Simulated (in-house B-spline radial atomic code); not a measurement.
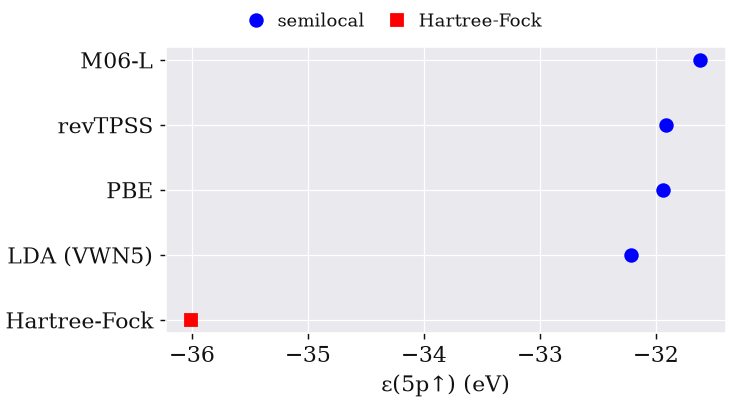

Te³⁺ (Z = 52, 49 electrons) in the configuration [Kr] 4d10 5s2 5p1 (high spin). All runs are non-relativistic, spin-polarised and spherical, computed with an in-house B-spline radial code. Hartree-Fock is the average over the configuration. The plot shows the eigenvalue (eV) of the 5p up orbital by 5 methods.

Q: Rank the methods.

A: The deepest is Hartree-Fock (−36.0) and the shallowest M06-L (−31.6), a spread of 4.39 eV. In order (eV): Hartree-Fock (−36.0), LDA (VWN5) (−32.2), PBE (−31.9), revTPSS (−31.9), M06-L (−31.6). On the whole, exact exchange removes self-interaction and deepens occupied levels.

Cost: 5 timed runs behind this took 0.18 to 0.37 s of wall time each (median 0.3 s), on one thread (processor not recorded).
